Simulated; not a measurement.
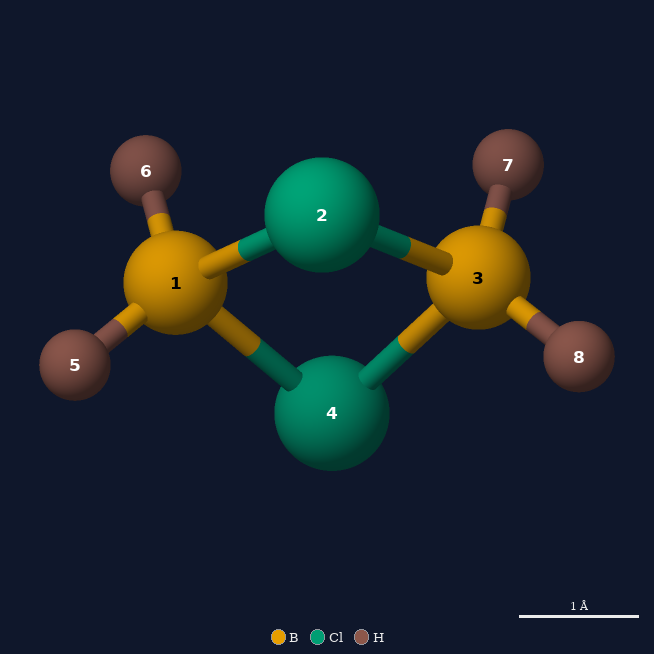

The geometry was computed by an optimisation with PBE0-D4/def2-TZVP.

Estimate the angles Cl2–B1–Cl4, Cl2–B1–H6, Cl2–B1–H5, H5–B1–H6, B1–Cl2–B3.

```tsv
angle	degrees
Cl2–B1–Cl4	94.7
Cl2–B1–H6	108.3
Cl2–B1–H5	109.8
H5–B1–H6	122.4
B1–Cl2–B3	81.6
```

Timing: the PBE0-D4/def2-TZVP relaxation behind this (8 atoms in its input) needed 39 s of wall time on 2 threads of AMD EPYC 7R13. The host was shared, and the program was a development build.
